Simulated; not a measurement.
**Geometry relaxation of SnH2O2 (charge +1)**

- system: SnH2O2, charge +1, multiplicity 2
- method: PBE/def2-SVP, UKS, core potentials def2-SVP

The geometry was optimised with PBE/def2-SVP. Figures and captions count atoms from 1; the log counts them from 0 in places.

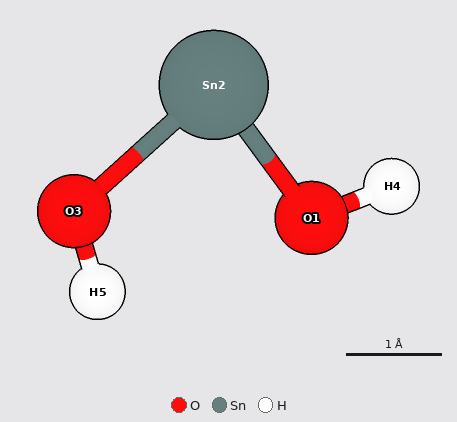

Fig. 1: The starting structure (ball-and-stick view, seen at a tilt; atoms are numbered from 1 in the order of the input). Sticks mark near contacts.

Input file
```yaml
crystal:
  periodic: [false, false, false]
  atoms:
    - {symbol: O, position_ang: [-0.978250, 0.204332, -0.636550]}
    - {symbol: Sn, position_ang: [-0.160811, -0.964820, 0.817607]}
    - {symbol: O, position_ang: [1.601278, 0.006008, 0.650074]}
    - {symbol: H, position_ang: [-1.910822, -0.011538, -0.829686]}
    - {symbol: H, position_ang: [1.498405, 0.692318, -0.042946]}
basis:
  gaussian:
    orbitals: def2-SVP
total_charge: 1
magnetization:
  spin_polarized: true
  initial_magnetization: 1
hamiltonian:
  xc: {name: PBE}
relax: {}
```

Run on 1 thread of Arm Neoverse N1, 112 GiB of memory available, shared host.

Run as:
```bash
dft run input.yaml --threads 1 --pin off --max-ram 3480MiB --events-out events.jsonl --progress --plain --runs-dir runs
```

Log
```
The last accepted step is kept in runs//last_step.txt (removed where the run ends without a failure and the disk answers)
Functional definition: PBE
  name "PBE"
  parameter kappa = 0.804
  parameter beta = 0.06672455060314922
  exchange = pbe_x(kappa = kappa, mu = beta*pi^2/3)
  correlation = pbe_c(beta = beta)
693 factors; their error is unknown
mean field evaluation 1: about -9907.3718 eV, gradient 9.1e1 eV
mean field evaluation 2: about -9592.7649 eV, gradient 2.0e2 eV
mean field evaluation 4: about -9931.6117 eV, gradient 4.2e1 eV
mean field evaluation 8: about -9937.7746 eV, gradient 2.1e1 eV
mean field evaluation 16: about -9942.2496 eV, gradient 8.6e-6 eV
mean field evaluation 32: about -9942.2064 eV, gradient 2.7e0 eV
mean field -9942.24959743 eV, -365.3709336069 hartree, gradient 6.6e-6 eV, S^2 0.753555; 7 other end points of the search recorded, 0 dependent functions left out
the calculation of the forces begins
reference -9942.24962854 eV, -365.3709347500 hartree; 20, 19 occupied and 44, 45 virtual orbitals, 693 factors
relax step   1: F+E_penalty+E_count = -9942.24959743 eV  Δ(F+E_penalty+E_count) = +0.000e0 eV  max|allowed force component| = 8.162e-1 eV/Å  Δτ_max = 0.0000 Å  (176 SCF iters, accepted)
these checks for a lower state are left out or cut short: starts, cluster_reference, orbital_swaps, neighbouring_geometries, increment
693 factors; their error is unknown
mean field -9942.41558898 eV, -365.3770336837 hartree, gradient 2.2e-5 eV, S^2 0.753790; 0 other end points of the search recorded, 0 dependent functions left out
the calculation of the forces begins
reference -9942.41562057 eV, -365.3770348447 hartree; 20, 19 occupied and 44, 45 virtual orbitals, 693 factors
relax step   2: F+E_penalty+E_count = -9942.41558898 eV  Δ(F+E_penalty+E_count) = -1.660e-1 eV  max|allowed force component| = 3.924e-1 eV/Å  Δτ_max = 0.1932 Å  (33 SCF iters, accepted)
these checks for a lower state are left out or cut short: starts, cluster_reference, orbital_swaps, neighbouring_geometries, increment
693 factors; their error is unknown
mean field evaluation 64: about -9942.4371 eV, gradient 8.7e-5 eV
mean field -9942.43710667 eV, -365.3778244442 hartree, gradient 1.1e-5 eV, S^2 0.753614; 0 other end points of the search recorded, 0 dependent functions left out
the calculation of the forces begins
reference -9942.43713853 eV, -365.3778256152 hartree; 20, 19 occupied and 44, 45 virtual orbitals, 693 factors
relax step   3: F+E_penalty+E_count = -9942.43710667 eV  Δ(F+E_penalty+E_count) = -2.152e-2 eV  max|allowed force component| = 1.772e-1 eV/Å  Δτ_max = 0.0914 Å  (32 SCF iters, accepted)
these checks for a lower state are left out or cut short: starts, cluster_reference, orbital_swaps, neighbouring_geometries, increment
693 factors; their error is unknown
mean field -9942.44075578 eV, -365.3779585466 hartree, gradient 4.2e-5 eV, S^2 0.753508; 0 other end points of the search recorded, 0 dependent functions left out
the calculation of the forces begins
reference -9942.44078772 eV, -365.3779597201 hartree; 20, 19 occupied and 44, 45 virtual orbitals, 693 factors
relax step   4: F+E_penalty+E_count = -9942.44075578 eV  Δ(F+E_penalty+E_count) = -3.649e-3 eV  max|allowed force component| = 8.203e-2 eV/Å  Δτ_max = 0.0366 Å  (28 SCF iters, accepted)
these checks for a lower state are left out or cut short: starts, cluster_reference, orbital_swaps, neighbouring_geometries, increment
693 factors; their error is unknown
mean field -9942.44176606 eV, -365.3779956736 hartree, gradient 5.2e-5 eV, S^2 0.753480; 0 other end points of the search recorded, 0 dependent functions left out
the calculation of the forces begins
reference -9942.44179798 eV, -365.3779968466 hartree; 20, 19 occupied and 44, 45 virtual orbitals, 693 factors
relax step   5: F+E_penalty+E_count = -9942.44176606 eV  Δ(F+E_penalty+E_count) = -1.010e-3 eV  max|allowed force component| = 3.206e-2 eV/Å  Δτ_max = 0.0347 Å  (28 SCF iters, accepted)
these checks for a lower state are left out or cut short: starts, cluster_reference, orbital_swaps, neighbouring_geometries, increment
693 factors; their error is unknown
mean field -9942.44171475 eV, -365.3779937880 hartree, gradient 5.0e-5 eV, S^2 0.753477; 0 other end points of the search recorded, 0 dependent functions left out
the calculation of the forces begins
reference -9942.44174665 eV, -365.3779949605 hartree; 20, 19 occupied and 44, 45 virtual orbitals, 693 factors
relax step   6: F+E_penalty+E_count = -9942.44171475 eV  Δ(F+E_penalty+E_count) = +5.131e-5 eV  max|allowed force component| = 2.404e-2 eV/Å  Δτ_max = 0.0067 Å  (29 SCF iters, rejected (line search))
these checks for a lower state are left out or cut short: starts, cluster_reference, orbital_swaps, neighbouring_geometries, increment
693 factors; their error is unknown
mean field -9942.44183454 eV, -365.3779981901 hartree, gradient 1.3e-5 eV, S^2 0.753483; 0 other end points of the search recorded, 0 dependent functions left out
the calculation of the forces begins
reference -9942.44186646 eV, -365.3779993631 hartree; 20, 19 occupied and 44, 45 virtual orbitals, 693 factors
relax step   7: F+E_penalty+E_count = -9942.44183454 eV  Δ(F+E_penalty+E_count) = -6.848e-5 eV  max|allowed force component| = 1.881e-3 eV/Å  Δτ_max = 0.0027 Å  (27 SCF iters, accepted)
693 factors; their error is unknown
mean field evaluation 96: about -9942.4492 eV, gradient 9.5e-1 eV
mean field evaluation 128: about -9940.8608 eV, gradient 1.9e0 eV
```

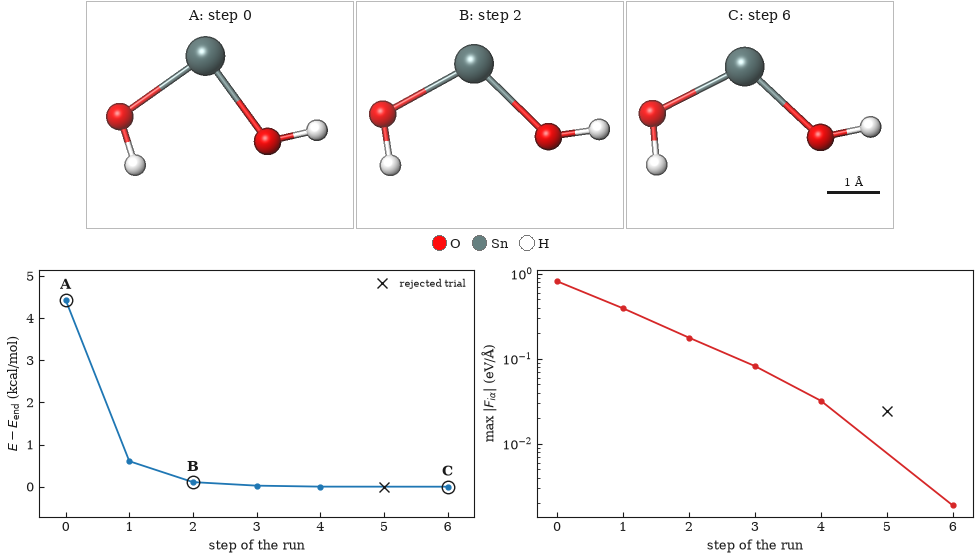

Fig. 2: Frames of the relaxation (ball-and-stick view, seen at a tilt) above the curves, on which the letters mark them (the first geometry is step 0 here and step 1 in the log).

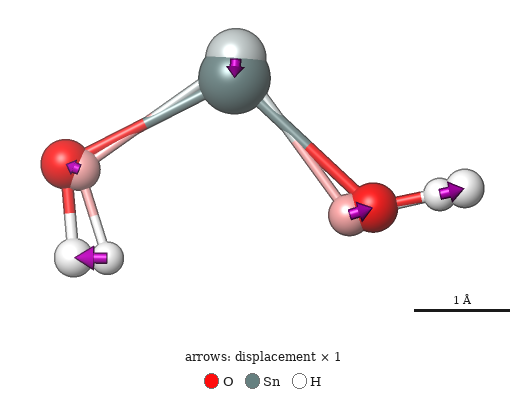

Fig. 3: Start (faint) and end (solid) with the displacements as pink arrows, at true length (ball-and-stick view, seen at a tilt). The two geometries are laid on each other by the best rigid fit. H5 moves most after the best rigid fit: 0.35 Å. Largest moves by element: H 0.35 Å, O 0.26 Å, Sn 0.20 Å. Among the contacts that change: O1–Sn2 2.037 → 2.002 Å, Sn2–O3 2.019 → 1.996 Å, O1–H4 0.977 → 0.986 Å. Among the angles that change: O1–Sn2–O3 90.9° → 110.1°, Sn2–O1–H4 113.4° → 125.3°, Sn2–O3–H5 107.7° → 111.9°. The energy falls by 4.43 kcal/mol in 6 geometry steps. Largest force component: 0.82 eV/Å at the start, 0.0019 eV/Å at the end. The line search rejected the trial step at point 5 (counted from 0) and went back. (Atoms are counted from 1 in the order of the input.)

```
mean field -9942.44183454 eV, -365.3779981901 hartree, gradient 1.3e-5 eV, S^2 0.753483; 6 other end points of the search recorded, 0 dependent functions left out
the calculation of the forces begins
reference -9942.44186646 eV, -365.3779993631 hartree; 20, 19 occupied and 44, 45 virtual orbitals, 693 factors
Total energy: -9942.44186646 eV, -365.3779993631 hartree
Atom 0 at    -1.226305     0.133266    -0.675016 Å, force    -0.000835    -0.000448     0.000068 eV/Å
Atom 1 at    -0.110752    -0.810875     0.693327 Å, force     0.001341     0.000592     0.000011 eV/Å
Atom 2 at     1.725577    -0.030134     0.737208 Å, force    -0.001358     0.001377    -0.001881 eV/Å
Atom 3 at    -2.168156    -0.072410    -0.881749 Å, force     0.000807     0.000316     0.000045 eV/Å
Atom 4 at     1.829436     0.706452     0.084728 Å, force     0.000044    -0.001837     0.001757 eV/Å
Dipole moment:    -0.447675    -0.083956    -0.111321 e Å
```

Trajectory as extended XYZ (Å, eV, eV/Å), 7 frames, from step=1 to step=7
```
5
Properties=species:S:1:pos:R:3:forces:R:3 step=1 energy=-9942.24960
O    -0.9782    0.2043   -0.6365    0.0267  -0.8162   0.7835
Sn   -0.1608   -0.9648    0.8176    0.3382   0.7438  -0.5595
O     1.6013    0.0060    0.6501    0.1621  -0.5496   0.5889
H    -1.9108   -0.0115   -0.8297   -0.4951   0.3130  -0.5070
H     1.4984    0.6923   -0.0429   -0.0320   0.3090  -0.3059
5
Properties=species:S:1:pos:R:3:forces:R:3 step=2 energy=-9942.41559
O    -1.1486    0.1410   -0.6492    0.1005  -0.3201   0.3456
Sn   -0.1067   -0.8834    0.7637    0.0676   0.3924  -0.3424
O     1.7170   -0.0126    0.7169   -0.3706  -0.1497  -0.0162
H    -2.0900   -0.0169   -0.9010    0.0572   0.0369  -0.0106
H     1.6780    0.6981    0.0281    0.1453   0.0406   0.0235
5
Properties=species:S:1:pos:R:3:forces:R:3 step=3 energy=-9942.43711
O    -1.1921    0.1238   -0.6515   -0.0237  -0.0583   0.0450
Sn   -0.1095   -0.8499    0.7308    0.0590   0.1222  -0.0904
O     1.7201   -0.0222    0.7274   -0.1345   0.1188  -0.1697
H    -2.1336   -0.0352   -0.9023    0.0733  -0.0071   0.0380
H     1.7649    0.7098    0.0541    0.0258  -0.1756   0.1772
5
Properties=species:S:1:pos:R:3:forces:R:3 step=4 energy=-9942.44076
O    -1.2093    0.1240   -0.6589   -0.0255   0.0300  -0.0393
Sn   -0.1092   -0.8294    0.7115    0.0128  -0.0069   0.0119
O     1.7207   -0.0262    0.7314   -0.0105   0.0774  -0.0777
H    -2.1506   -0.0508   -0.8947    0.0174  -0.0185   0.0249
H     1.7982    0.7087    0.0693    0.0059  -0.0820   0.0801
5
Properties=species:S:1:pos:R:3:forces:R:3 step=5 energy=-9942.44177
O    -1.2247    0.1346   -0.6756   -0.0018  -0.0054   0.0043
Sn   -0.1128   -0.8119    0.6935    0.0321   0.0146  -0.0001
O     1.7241   -0.0298    0.7362   -0.0111  -0.0192   0.0134
H    -2.1663   -0.0734   -0.8800   -0.0121   0.0050  -0.0099
H     1.8294    0.7068    0.0844   -0.0071   0.0049  -0.0077
5
Properties=species:S:1:pos:R:3:forces:R:3 step=6 energy=-9942.44172 accepted=F
O    -1.2288    0.1332   -0.6760    0.0056   0.0103  -0.0074
Sn   -0.1088   -0.8073    0.6908   -0.0202  -0.0240   0.0141
O     1.7286   -0.0312    0.7395   -0.0050   0.0194  -0.0204
H    -2.1706   -0.0736   -0.8817    0.0019  -0.0041   0.0047
H     1.8294    0.7051    0.0859    0.0176  -0.0016   0.0090
5
Properties=species:S:1:pos:R:3:forces:R:3 step=7 energy=-9942.44183
O    -1.2263    0.1333   -0.6750   -0.0008  -0.0004   0.0001
Sn   -0.1108   -0.8109    0.6933    0.0013   0.0006   0.0000
O     1.7256   -0.0301    0.7372   -0.0014   0.0014  -0.0019
H    -2.1682   -0.0724   -0.8817    0.0008   0.0003   0.0000
H     1.8294    0.7065    0.0847    0.0000  -0.0018   0.0018
```

Key numbers

| quantity | value |
| --- | --- |
| outcome | converged |
| total energy | −365.377999 hartree |
| basis functions | 64 |
| largest force | 0.003 eV/Å |
| ⟨S²⟩ | 0.753 |
| SCF solution under orbital rotations | stable |
| wall time | 39 s |
| peak memory | 0.13 GiB |
